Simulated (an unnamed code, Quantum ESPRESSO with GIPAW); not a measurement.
# Telling kinds of oxygen apart in Ca₆Si₂P₂O₁₅ glass

The model of phosphosilicate glass has 25 atoms (Ca₆Si₂P₂O₁₅). It was melted and quenched by classical molecular dynamics and then relaxed with PBE. Each point is one O atom, with its shielding from a GIPAW calculation (PBE, Quantum ESPRESSO) and its coupling from the field gradient by the unnamed code.

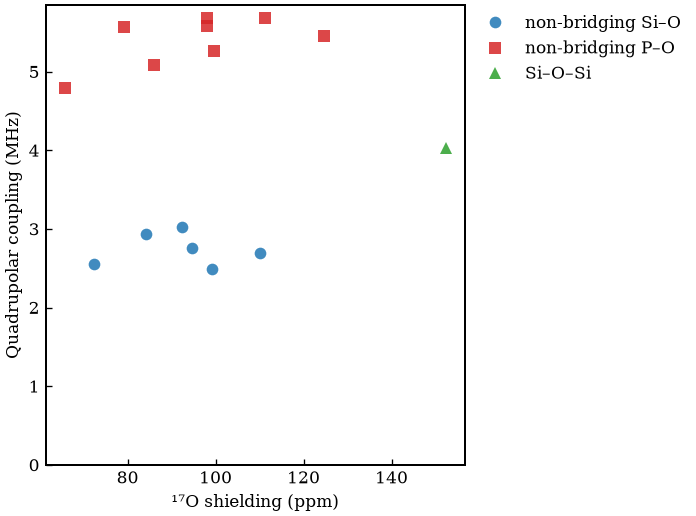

Oxygens bound to one Si and not bridging average 92.1 ppm and oxygens bound to one P and not bridging 95.3 ppm. They overlap on this axis, so a line's position alone doesn't always tell them apart. The coupling parts them too: 5.4 MHz on average for the second, 2.7 MHz for the first. Computed so, ¹⁷O couplings come out about 10 to 20 % above those measured in silica. The cell is small and was quenched fast, so it shows how the kinds of atom differ, not how many of each a real glass holds.

Wall times in the study that this comes from, which may hold more runs than are used here (PBE, Ca6Si2P2O15, 25 atoms, k-mesh 2×2×2), on shared hosts:

| program | run | cutoff | hardware | wall time |
| --- | --- | --- | --- | --- |
| unnamed code | cell relaxation | 420 eV | 4 threads of Arm Neoverse V1 | 2.6 min |
| unnamed code | SCF and fields at the nuclei | 420 eV | 4 threads of Arm Neoverse V1 | 11 s |

Each time is that of one step. Some steps read the files of earlier runs, which need not all be listed here.

[This study's Quantum ESPRESSO runs used a patched development version (8.0dev).]
